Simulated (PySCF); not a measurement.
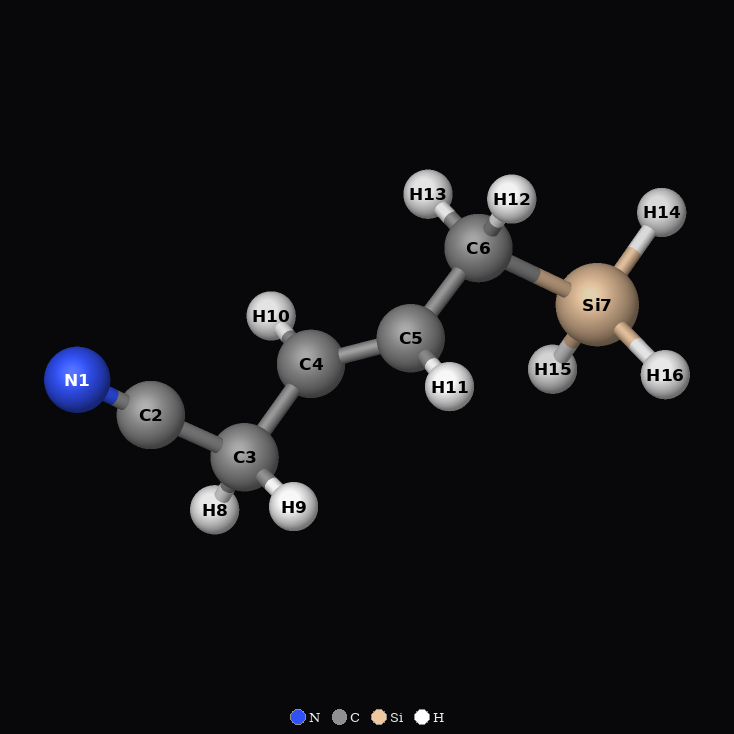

The geometry was computed by an optimisation with GFN2-xTB. No frequency run is at hand to confirm it as a minimum. Properties computed with B3LYP/pcJ-1 indirect spin-spin coupling, non-relativistic, gas phase (PySCF 2.14.0). Isotopes: 13C, 1H, 15N, 29Si.

Give the spin–spin coupling constants of these pairs, with the number of bonds between them: N1/C2, Si7/H14, Si7/H16, N1/C3, Si7/H12, N1/H8, C4/Si7, Si7/H11.

```tsv
pair	bonds apart	J (Hz)
N1, C2	1	−21.3
Si7, H14	1	−208.3
Si7, H16	1	−209.3
N1, C3	2	2.9
Si7, H12	2	9.0
N1, H8	3	−1.5
C4, Si7	3	−6.1
Si7, H11	3	−3.2
```

The geometry is semi-empirical. Around Si such bond lengths and angles can be off by a tenth of an ångström or more and by several degrees, and values that hang on the shape move with them.

Timing: the B3LYP/pcJ-1 indirect spin-spin coupling run behind this (16 atoms in its input) took 41 s on one thread of AMD EPYC 9B45, with a peak memory of 1.1 GiB. The host was shared, so the time is rough.
